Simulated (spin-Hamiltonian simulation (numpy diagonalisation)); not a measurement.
# EPR of Ti³⁺ at 1.1 and 9.4 GHz

Powder spectra of Ti³⁺, simulated with one spin Hamiltonian at two microwave frequencies and drawn against g in place of the field. Parameters: spin S = 1/2; g = 1.8837, 1.9262 and 1.9293 along x, y and z; A⊥(⁴⁷Ti) = 25.8 MHz and A∥(⁴⁷Ti) = 72.4 MHz (enriched in ⁴⁷Ti). The lines are 0.8 mT wide (peak to peak).

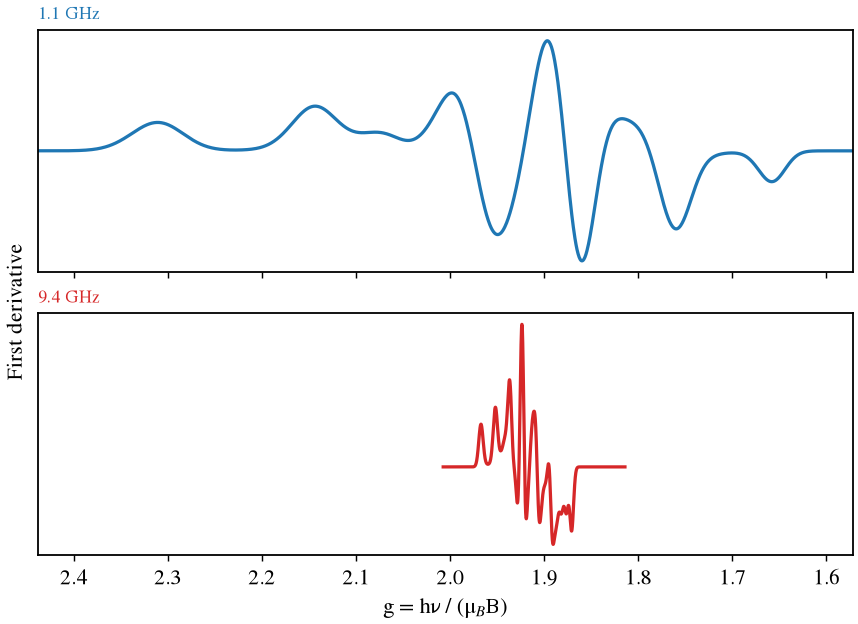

On this scale the two ends of the g tensor, 1.9293 and 1.8837, stay in place. In field they move apart in proportion to the frequency: 0.986 mT at 1.1 GHz and 8.43 mT at 9.4 GHz. The hyperfine splitting by ⁴⁷Ti is about the same in field at each frequency, so on the g scale it shrinks as the frequency grows.
